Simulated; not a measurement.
# CaS (001) on Al(100): work function and capacitance

Aim: how a film of CaS (001) changes the work function of Al(100), and how thick it looks to a field.

Calculated with an electronic-structure code; plane-wave DFT, PBEsol-D3(BJ), built-in PAW.

### Step 1. Starting point

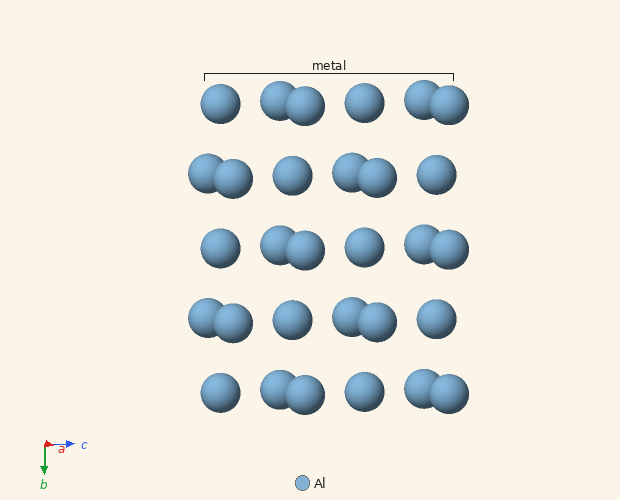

Start, viewed from the side, with the c axis across the page; aluminium light blue. 1×2×1 cells are drawn. Some periodic images of atoms are drawn too.

The cell holds 8 atoms: 8 Al. Its edges and angles: a = 4.023 Å, b = 4.023 Å, c = 24.107 Å, α = 90.0°, β = 90.0°, γ = 90.0°. Vacuum lies along c.

### Step 2. The bare metal

The metal alone, strained to the film's lattice, gives the work function from which the change is counted. The dipole correction removes the false field that a one-sided slab makes across the periodic vacuum, so each face gets a flat vacuum level of its own.

Contents of input.yaml:

```yaml
crystal:
  lattice:
    - [4.02343758, 0.0, 0.0]
    - [0.0, 4.02343758, 0.0]
    - [0.0, 0.0, 24.1070642129]
  atoms:
    - { symbol: Al, position: [0.0, 0.5, 0.3733345513] }
    - { symbol: Al, position: [0.5, 0.0, 0.3733345513] }
    - { symbol: Al, position: [0.0, 0.0, 0.4577781838] }
    - { symbol: Al, position: [0.5, 0.5, 0.4577781838] }
    - { symbol: Al, position: [0.0, 0.5, 0.5422218162] }
    - { symbol: Al, position: [0.5, 0.0, 0.5422218162] }
    - { symbol: Al, position: [0.0, 0.0, 0.6266654487] }
    - { symbol: Al, position: [0.5, 0.5, 0.6266654487] }
kpoints:
  mp_grid: { grid: [8, 8, 1] }
hamiltonian:
  xc: pbesol
  dispersion: d3bj
scf:
  occupations: { method: fermi_dirac, width: 0.1 }
  convergence: { dr2_threshold: 1.0e-09 }
efield:
  axis: 3
  dipole_correction: true
  ramp_position: 0.97
  ramp_width: 0.06
relax:
  f_tol: 0.005
  max_steps: 90
  constraints: [{ sites: [0, 1, 2, 3] }]
output:
  write_potential: true
  write_density: true
  volumetric_format: npy
```

Command:

```bash
> dft run input.yaml --threads 8 --pin off --max-ram 12288MiB --backend cpu --events-out ev --progress --plain --runs-dir out
```

Numbers of over 12 decimals in the logs are rounded to 6 here.

Output:

```text
Engine: dft, aarch64-unknown-linux-gnu
Pseudopotentials: kind: paw
Pseudopotential: Al, paw, valence charge 3, recommended cutoff 420 eV (normal), Al.paw
Functional definition: PBEsol
  exchange = pbesol_x
  correlation = pbesol_c
Crystal: 8 atoms, lattice volume = 390.246 Å³
Basis set: ecut = 420 eV, 7665 PW (Γ), exchange–correlation on 54×54×324 points (8 copies of the dense FFT grid, shifted against one another)
Bands: 20, of which v1, the nominal top of the filled ones, is band 12 counted from 1 (11 counted from 0)
Symmetry: 16 space group operations
k-points: 15 of 64
Non-local potential: Al, projectors of the file, l = 0: 2, l = 1: 2, l = 2: 1
PAW form: soft (Blöchl's): semilocal exchange-correlation on the pseudo side does not see the compensation charge
PAW frozen core: Al, regenerated for the run's functional, and the local potential with it (the file was generated under x = pbe(κ = 0.804, μ = 0.219515), c = pbe(β = 0.066725))
PAW one-centre angular grid: Al, 110 points (default); XC on 64 Gauss nodes
Initial density: superposition of atomic densities (neutral atoms: chi_scale 0, normalization atom), corrected by the library's trained network
Initial wavefunctions: pseudopotential atomic-orbital guess
Functional: x = pbesol(κ = 0.804, μ = 0.123457), c = pbesol(β = 0.046)
SCF iter   1: F=—  HF=-4195.954080 eV  |F-HF|=—  |Δ(HF+E_count)|=         —  Δρ=1.33e-3  dr2=5.48e-2  ethr=1.77e-3  p=0.000 e·Å  D=5.60e-14 V/Å  ΔV_dip=-0.00 eV  dr2_dipole=7.32e-8  V_vac-E_F(+/−)=4.26/4.26 eV  ⟨swp⟩=8.5  Hψ=2130  notcnv=0
efield: sawtooth ramp at fractional position 0.9700 (set: `efield.ramp_position`, or a place that a band, a saddle search or an elastic batch's reference lends), width 0.0600; the density the first Hamiltonian is built on has a dipole p = 0.000 e·Å; the dipole correction subtracts the counter field D = 5.60e-14 V/Å, which shifts the + side's vacuum level by -0.00 eV against the − side's; the planar-averaged density in the ramp window peaks in size at 5.9e-6 e/Å³
preconditioner: auto → LDOS  [metal: Δε(μ)=0.048 eV  Ē_g=6.125 eV  σ=0.100 eV  W_gap=0.12  n_scr=32 (ndim 8)  ℏωp=9.2 eV  f_vac=0.539  D(μ)=3.04/eV (n_scr^D=8)  β→1.0]
SCF iter   2: F=—  HF=-4195.950144 eV  |F-HF|=—  |Δ(HF+E_count)|=   3.94e-3  Δρ=3.97e-4  dr2=1.68e-3  ethr=2.29e-4  p=-0.000 e·Å  D=-1.01e-6 V/Å  ΔV_dip=0.00 eV  dr2_dipole=1.04e-8  V_vac-E_F(+/−)=4.33/4.33 eV  ⟨swp⟩=1.8  Hψ=458  notcnv=0
SCF iter   3: F=—  HF=-4195.950338 eV  |F-HF|=—  |Δ(HF+E_count)|=   1.94e-4  Δρ=8.59e-5  dr2=1.59e-4  ethr=6.98e-6  p=0.000 e·Å  D=1.12e-5 V/Å  ΔV_dip=-0.00 eV  dr2_dipole=2.54e-10  V_vac-E_F(+/−)=4.35/4.35 eV  ⟨swp⟩=2.2  Hψ=523  notcnv=0
SCF iter   4: F=—  HF=-4195.950329 eV  |F-HF|=—  |Δ(HF+E_count)|=   8.34e-6  Δρ=1.95e-5  dr2=3.21e-6  ethr=6.62e-7  p=-0.000 e·Å  D=-8.72e-7 V/Å  ΔV_dip=0.00 eV  dr2_dipole=2.75e-10  V_vac-E_F(+/−)=4.35/4.35 eV  ⟨swp⟩=2.3  Hψ=395  notcnv=0
SCF iter   5: F=—  HF=-4195.950328 eV  |F-HF|=—  |Δ(HF+E_count)|=   1.36e-6  Δρ=4.77e-6  dr2=1.03e-7  ethr=1.34e-8  p=0.000 e·Å  D=5.38e-7 V/Å  ΔV_dip=-0.00 eV  dr2_dipole=5.32e-10  V_vac-E_F(+/−)=4.35/4.35 eV  ⟨swp⟩=2.3  Hψ=530  notcnv=0
SCF iter   6: F=—  HF=-4195.950379 eV  |F-HF|=—  |Δ(HF+E_count)|=   5.07e-5  Δρ=8.29e-7  dr2=6.80e-9  ethr=4.28e-10  p=-0.000 e·Å  D=-3.34e-7 V/Å  ΔV_dip=0.00 eV  dr2_dipole=1.97e-10  V_vac-E_F(+/−)=4.35/4.35 eV  ⟨swp⟩=2.1  Hψ=501  notcnv=0
SCF iter   7: F=-4195.950379 eV  HF=-4195.950379 eV  |F-HF|=7.67e-10  |Δ(HF+E_count)|=   8.09e-9  Δρ=2.30e-7  dr2=5.59e-10  ethr=4.17e-12  p=0.000 e·Å  D=2.82e-7 V/Å  ΔV_dip=-0.00 eV  dr2_dipole=2.35e-12  V_vac-E_F(+/−)=4.35/4.35 eV  ⟨swp⟩=9.5  Hψ=1890  notcnv=0
SCF 1 converged in 7 iterations: F = -4195.950379 eV  dr2 = 5.59e-10
  greatest PAW one-centre occupation: 0.477 electrons in one spin orbital (limit 2), on the Al atom at site 1 (counted from 0), in its partial waves of l = 0
relax step   1: F+E_penalty+E_count = -4195.95037860 eV  Δ(F+E_penalty+E_count) = +0.000e0 eV  max|allowed force component| = 9.837e-2 eV/Å  Δτ_max = 0.0000 Å  (7 SCF iters, accepted)
Initial density: handed on by an earlier stage of this run
Initial wavefunctions: those handed on with the density
iter 1 solved again at ethr=1.96e-4 eV; its pass at ethr=3.10e-3 eV (dr2=4.70e-2 eV) is discarded
SCF iter   1: F=—  HF=-4195.958005 eV  |F-HF|=—  |Δ(HF+E_count)|=         —  Δρ=1.23e-3  dr2=4.68e-2  ethr=1.96e-4  p=0.000 e·Å  D=2.80e-7 V/Å  ΔV_dip=-0.00 eV  dr2_dipole=6.81e-3  V_vac-E_F(+/−)=4.36/4.36 eV  ⟨swp⟩=2.1  Hψ=1530  notcnv=0
efield: sawtooth ramp at fractional position 0.9700 (set: `efield.ramp_position`, or a place that a band, a saddle search or an elastic batch's reference lends), width 0.0600; the density the first Hamiltonian is built on has a dipole p = 0.000 e·Å; the dipole correction subtracts the counter field D = 2.80e-7 V/Å, which shifts the + side's vacuum level by -0.00 eV against the − side's; the planar-averaged density in the ramp window peaks in size at 1.5e-7 e/Å³
preconditioner: auto → LDOS  [metal: Δε(μ)=0.065 eV  Ē_g=6.166 eV  σ=0.100 eV  W_gap=0.16  n_scr=32 (ndim 8)  ℏωp=9.2 eV  f_vac=0.542  D(μ)=3.03/eV (n_scr^D=8)  β→1.0]
SCF iter   2: F=—  HF=-4195.952520 eV  |F-HF|=—  |Δ(HF+E_count)|=   5.48e-3  Δρ=2.99e-4  dr2=1.91e-3  ethr=1.95e-4  p=0.002 e·Å  D=1.01e-3 V/Å  ΔV_dip=-0.02 eV  dr2_dipole=1.31e-4  V_vac-E_F(+/−)=4.35/4.38 eV  ⟨swp⟩=1.8  Hψ=371  notcnv=0
SCF iter   3: F=—  HF=-4195.952720 eV  |F-HF|=—  |Δ(HF+E_count)|=   2.00e-4  Δρ=1.42e-4  dr2=5.13e-4  ethr=7.94e-6  p=-0.001 e·Å  D=-4.01e-4 V/Å  ΔV_dip=0.01 eV  dr2_dipole=1.98e-5  V_vac-E_F(+/−)=4.38/4.37 eV  ⟨swp⟩=2.1  Hψ=455  notcnv=0
SCF iter   4: F=—  HF=-4195.952675 eV  |F-HF|=—  |Δ(HF+E_count)|=   4.50e-5  Δρ=2.94e-5  dr2=1.72e-5  ethr=2.14e-6  p=-0.000 e·Å  D=-2.91e-5 V/Å  ΔV_dip=0.00 eV  dr2_dipole=2.80e-7  V_vac-E_F(+/−)=4.38/4.37 eV  ⟨swp⟩=2.3  Hψ=404  notcnv=0
SCF iter   5: F=—  HF=-4195.952684 eV  |F-HF|=—  |Δ(HF+E_count)|=   8.72e-6  Δρ=7.65e-6  dr2=8.99e-7  ethr=7.15e-8  p=-0.000 e·Å  D=-1.98e-4 V/Å  ΔV_dip=0.00 eV  dr2_dipole=4.15e-8  V_vac-E_F(+/−)=4.38/4.37 eV  ⟨swp⟩=2.2  Hψ=480  notcnv=0
SCF iter   6: F=—  HF=-4195.952735 eV  |F-HF|=—  |Δ(HF+E_count)|=   5.04e-5  Δρ=2.00e-6  dr2=8.00e-8  ethr=3.75e-9  p=-0.000 e·Å  D=-2.10e-4 V/Å  ΔV_dip=0.01 eV  dr2_dipole=3.27e-9  V_vac-E_F(+/−)=4.38/4.37 eV  ⟨swp⟩=2.4  Hψ=479  notcnv=0
SCF iter   7: F=—  HF=-4195.952735 eV  |F-HF|=—  |Δ(HF+E_count)|=   4.21e-8  Δρ=5.21e-7  dr2=4.45e-9  ethr=3.33e-10  p=-0.000 e·Å  D=-2.15e-4 V/Å  ΔV_dip=0.01 eV  dr2_dipole=6.31e-11  V_vac-E_F(+/−)=4.38/4.37 eV  ⟨swp⟩=2.3  Hψ=425  notcnv=0
SCF iter   8: F=-4195.952735 eV  HF=-4195.952735 eV  |F-HF|=1.93e-10  |Δ(HF+E_count)|=   3.33e-9  Δρ=8.02e-8  dr2=4.87e-11  ethr=4.17e-12  p=-0.000 e·Å  D=-2.16e-4 V/Å  ΔV_dip=0.01 eV  dr2_dipole=6.61e-12  V_vac-E_F(+/−)=4.38/4.37 eV  ⟨swp⟩=9.1  Hψ=1833  notcnv=0
SCF 2 converged in 8 iterations: F = -4195.952735 eV  dr2 = 4.87e-11
  greatest PAW one-centre occupation: 0.478 electrons in one spin orbital (limit 2), on the Al atom at site 1 (counted from 0), in its partial waves of l = 0
relax step   2: F+E_penalty+E_count = -4195.95273457 eV  Δ(F+E_penalty+E_count) = -2.356e-3 eV  max|allowed force component| = 5.666e-2 eV/Å  Δτ_max = 0.0842 Å  (8 SCF iters, accepted)
SCF iter   1: F=—  HF=-4195.957321 eV  |F-HF|=—  |Δ(HF+E_count)|=         —  Δρ=5.11e-4  dr2=7.48e-3  ethr=3.39e-4  p=-0.000 e·Å  D=-2.16e-4 V/Å  ΔV_dip=0.01 eV  dr2_dipole=8.03e-4  V_vac-E_F(+/−)=4.37/4.37 eV  ⟨swp⟩=2.5  Hψ=849  notcnv=0
efield: sawtooth ramp at fractional position 0.9700 (set: `efield.ramp_position`, or a place that a band, a saddle search or an elastic batch's reference lends), width 0.0600; the density the first Hamiltonian is built on has a dipole p = -0.000 e·Å; the dipole correction subtracts the counter field D = -2.16e-4 V/Å, which shifts the + side's vacuum level by +0.01 eV against the − side's; the planar-averaged density in the ramp window peaks in size at 3.9e-8 e/Å³
preconditioner: auto → LDOS  [metal: Δε(μ)=0.057 eV  Ē_g=6.136 eV  σ=0.100 eV  W_gap=0.14  n_scr=32 (ndim 8)  ℏωp=9.2 eV  f_vac=0.539  D(μ)=3.01/eV (n_scr^D=8)  β→1.0]
SCF iter   2: F=—  HF=-4195.956343 eV  |F-HF|=—  |Δ(HF+E_count)|=   9.78e-4  Δρ=1.53e-4  dr2=9.72e-4  ethr=3.12e-5  p=-0.001 e·Å  D=-5.73e-4 V/Å  ΔV_dip=0.01 eV  dr2_dipole=1.29e-4  V_vac-E_F(+/−)=4.38/4.37 eV  ⟨swp⟩=2.3  Hψ=562  notcnv=0
SCF iter   3: F=—  HF=-4195.956290 eV  |F-HF|=—  |Δ(HF+E_count)|=   5.24e-5  Δρ=6.94e-5  dr2=1.30e-4  ethr=4.05e-6  p=-0.000 e·Å  D=-2.48e-5 V/Å  ΔV_dip=0.00 eV  dr2_dipole=3.38e-6  V_vac-E_F(+/−)=4.37/4.37 eV  ⟨swp⟩=2.4  Hψ=401  notcnv=0
SCF iter   4: F=—  HF=-4195.956279 eV  |F-HF|=—  |Δ(HF+E_count)|=   1.14e-5  Δρ=1.43e-5  dr2=6.03e-6  ethr=5.44e-7  p=-0.000 e·Å  D=-1.17e-4 V/Å  ΔV_dip=0.00 eV  dr2_dipole=3.99e-7  V_vac-E_F(+/−)=4.37/4.36 eV  ⟨swp⟩=1.7  Hψ=391  notcnv=0
SCF iter   5: F=—  HF=-4195.956297 eV  |F-HF|=—  |Δ(HF+E_count)|=   1.85e-5  Δρ=2.48e-6  dr2=8.25e-8  ethr=2.51e-8  p=-0.000 e·Å  D=-1.04e-4 V/Å  ΔV_dip=0.00 eV  dr2_dipole=1.86e-8  V_vac-E_F(+/−)=4.37/4.36 eV  ⟨swp⟩=2.6  Hψ=487  notcnv=0
SCF iter   6: F=—  HF=-4195.956348 eV  |F-HF|=—  |Δ(HF+E_count)|=   5.10e-5  Δρ=6.00e-7  dr2=4.46e-9  ethr=3.44e-10  p=-0.000 e·Å  D=-9.30e-5 V/Å  ΔV_dip=0.00 eV  dr2_dipole=3.35e-11  V_vac-E_F(+/−)=4.37/4.36 eV  ⟨swp⟩=2.8  Hψ=526  notcnv=0
SCF iter   7: F=-4195.956348 eV  HF=-4195.956348 eV  |F-HF|=8.43e-10  |Δ(HF+E_count)|=   1.39e-8  Δρ=1.72e-7  dr2=4.78e-10  ethr=4.17e-12  p=-0.000 e·Å  D=-9.07e-5 V/Å  ΔV_dip=0.00 eV  dr2_dipole=2.75e-11  V_vac-E_F(+/−)=4.37/4.36 eV  ⟨swp⟩=8.7  Hψ=1786  notcnv=0
SCF 3 converged in 7 iterations: F = -4195.956348 eV  dr2 = 4.78e-10
relax step   3: F+E_penalty+E_count = -4195.95634839 eV  Δ(F+E_penalty+E_count) = -3.614e-3 eV  max|allowed force component| = 3.800e-3 eV/Å  Δτ_max = 0.0365 Å  (7 SCF iters, accepted)
NSCF: frozen V_eff on 15 k-points
the band table was solved once a step of the walk had ended and its energy, with any forces and stress, was formed, with the checks that follow a solve (2199 applications of the Hamiltonian). They found nothing against the state; the energy, forces and stress were not computed again (output.eigenvalues in the input reference)
WARN: The input density's exchange-correlation potential varies sharply where the density is thin. Do not read a vacuum level from v_tot or v_xc, or from such a field of the output density. On a cell that repeats whose density bears no net charge and no dipole along the vacuum's axis use v_es (v_loc + v_h of the components); under efield.dipole_correction with no amplitude use v_es + v_field, which holds any external [...]
SCF converged after 7 iterations
Free energy (F): -4195.956348 eV
Harris-Foulkes:  -4195.956348 eV  (|F-HF|=8.43e-10)
Internal energy: -4195.856723 eV  (E = F + TS)
E sigma→0 (E₀):  -4195.906536 eV
Entropy (-TS):   -0.099626 eV (-12.453 meV/atom)
Fermi energy:    -0.180102 eV
Dipole field:    D = -0.000096 V/Å  (p = -0.000207 e·Å, saw-weighted, corrected)
Work function:   Φ+ = 4.3659 eV   Φ− = 4.3636 eV
Levels:          The Fermi level and band energies are counted from a zero that moves with the ramp; work functions are not
--- Per-component energies (eV) ---
  E_band       = -101.905412
  E_kinetic    = 173.698188
  E_local      = -5636.953176  (includes V_loc(G=0)·N_el)
  E_nonlocal   = 84.340612
  E_hartree    = 2765.792065
  E_xc         = -309.605381
  E_vxc        = -225.857787  (∫ρ·V_xc dr)
  E_paw        = -3637.395232  (= ΣΔE_a)
  E_vpaw       = -28.716731  (= ΣTr[D̂ρ^β])
  E_aug_tail   = -0.000020  (compensation charges beyond the density's cutoff)
  E_efield     = 0.000000  (sawtooth field / dipole correction)
  E_vefield    = -0.000050  (∫n·V_field dr)
  E_ewald      = 2365.831321
  E_disp       = -1.718212  (pairwise vdW)
  E_core_change = 0.153112  (= ΣΔE_core)
  E_smearing   = -0.099626  (= −TS)
  E_closure    = 0.000000  (closes the sum)
  Σ components = -4195.956348   (vs F -4195.956348, Δ=0.00e0)
--- Forces (eV/Å), atoms counted from 1 ---
  atom   1  Al    -0.00000000     0.00000000     0.01578934
  atom   2  Al    -0.00000000     0.00000000     0.01578934
  atom   3  Al     0.00000000     0.00000000    -0.02134923
  atom   4  Al     0.00000000     0.00000000    -0.02134923
  atom   5  Al     0.00000000    -0.00000000     0.00176231
  atom   6  Al     0.00000000     0.00000000     0.00176231
  atom   7  Al     0.00000000     0.00000000     0.00380015
  atom   8  Al     0.00000000     0.00000000     0.00380015
  max |Σ_I F_I| component: 5.12e-6 eV/Å
--- Band table (eV; the first three rows and the last of 15) ---
  k-point 0: bands = [... 8 lower, -1.3244, -1.3020, -1.2950, 0.1794, 0.1859, 0.6534, 0.6534, 1.2913, ... 4 higher]
  k-point 1: bands = [... 8 lower, -1.1940, -1.1310, -0.7140, 0.1828, 0.5639, 0.7835, 1.4202, 1.7543, ... 4 higher]
  k-point 2: bands = [... 8 lower, -1.6275, -0.8028, -0.7375, 0.4149, 0.6869, 1.1737, 1.7829, 2.0555, ... 4 higher]
  k-point 14: bands = [... 8 lower, -2.9350, -2.9350, -2.9319, -2.9319, -0.1160, -0.1160, -0.1138, -0.1138, ... 4 higher]
--- Relaxed structure (3 steps of the walk, 3 accepted, 0 SCFs on fresh bases) ---
  F+E_penalty+E_count = -4195.95634839 eV   max|allowed force component| = 3.800e-3 eV/Å
  atoms:
    - { symbol: Al, position: [0.0, 0.500000, 0.373335] }
    - { symbol: Al, position: [0.500000, 0.0, 0.373335] }
    - { symbol: Al, position: [0.0, 0.0, 0.457778] }
    - { symbol: Al, position: [0.500000, 0.500000, 0.457778] }
    - { symbol: Al, position: [0, 0.500000, 0.540562] }
    - { symbol: Al, position: [0.500000, 0.0, 0.540562] }
    - { symbol: Al, position: [0, 0, 0.624686] }
    - { symbol: Al, position: [0.500000, 0.500000, 0.624686] }
```

Elapsed: 7.2 s, on 8 threads of Arm Neoverse N1, shared host; peak memory 0.77 GiB.

Step by step:

```csv
step,energy less that of the first step (eV),largest force component (eV/Å)
1,0.0000,0.0984
2,-0.0024,0.0567
3,-0.0060,0.0038
```

The run keeps the 16 symmetry operations that it works with, so distortions that break them were not tested.

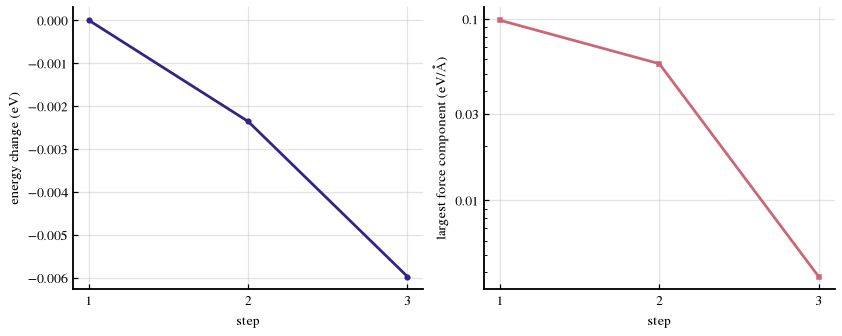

Energy and largest force along the relaxation.

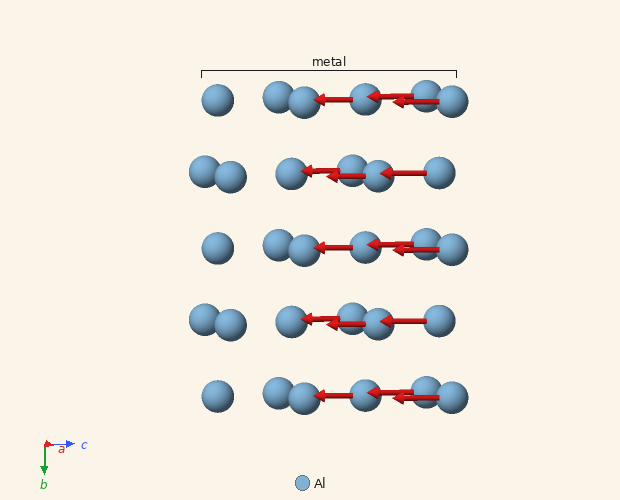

Displacements in the relaxation, exaggerated; the longest in the cell stands for 0.05 Å. 1×2×1 cells are drawn. Some periodic images of atoms are drawn too.

The atoms that moved most (Å):

```csv
atom,dx,dy,dz,length
Al7,0.000,0.000,-0.048,0.048
Al8,0.000,0.000,-0.048,0.048
Al5,0.000,0.000,-0.040,0.040
Al6,0.000,0.000,-0.040,0.040
```

The relaxed structure:

```cif
data_structure
_symmetry_space_group_name_H-M 'P 1'
_symmetry_Int_Tables_number 1
_cell_length_a 4.0234
_cell_length_b 4.0234
_cell_length_c 24.1071
_cell_angle_alpha 90.000
_cell_angle_beta 90.000
_cell_angle_gamma 90.000
_cell_volume 390.25
loop_
_atom_site_label
_atom_site_type_symbol
_atom_site_fract_x
_atom_site_fract_y
_atom_site_fract_z
_atom_site_occupancy
Al1 Al 0.00000 0.50000 0.37333 1
Al2 Al 0.50000 0.00000 0.37333 1
Al3 Al 0.00000 0.00000 0.45778 1
Al4 Al 0.50000 0.50000 0.45778 1
Al5 Al 0.00000 0.50000 0.54056 1
Al6 Al 0.50000 0.00000 0.54056 1
Al7 Al 0.00000 0.00000 0.62469 1
Al8 Al 0.50000 0.50000 0.62469 1
```

Numbers from this step:

```
energy at zero smearing   : -4195.9065 eV
work function, upper face : 4.366 eV
dipole along the normal   : -2.07e-4 e·Å
```

Running mean over 2.036 and then 2.845 Å of the planar mean; the ramp of the sawtooth is left out. The electron's electrostatic potential energy less the Fermi level by z:

```csv
z (Å),electron's electrostatic potential energy less the Fermi level (eV)
3,4.36
4,4.36
5,4.34
6,4.04
7,2.47
8,-0.389
9,-3.11
10,-4.45
11,-4.67
12,-4.71
13,-4.69
14,-4.50
15,-3.26
16,-0.571
17,2.32
18,4.00
19,4.33
20,4.36
21,4.37
```

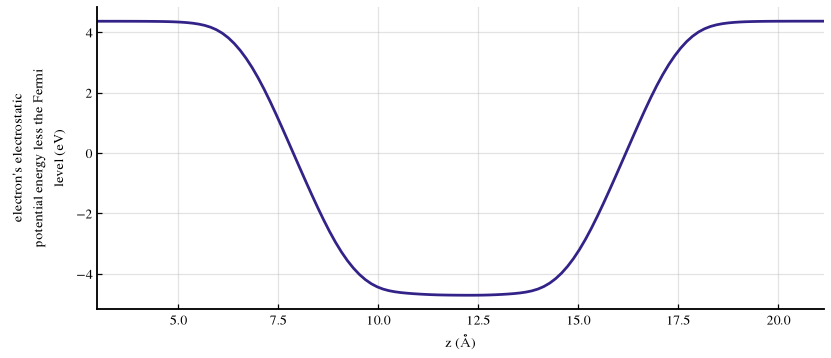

Electron's electrostatic potential energy less the Fermi level, plotted against z.

The relaxation took 3 steps and lowered the energy by 0.0060 eV; the largest force on the free atoms ends at 0.0038 eV/Å.

The work function of the upper face is 4.37 eV.

[end of part 1 of 6]

[Logs are printed without paths, hosts, clocks, repeated set-up lines and the standing remarks that a program may print on its own settings, such as how far it seeks lower states.]

[Hosts, paths, dates, database ids (printed as entryN), source tags and the programs' standing remarks are cut or masked in the printed files.]

[Maps of the electrostatic potential energy from the program leave out the sawtooth potential of an applied field or a dipole correction, so their vacuum need not be flat; planar profiles and work functions include it.]
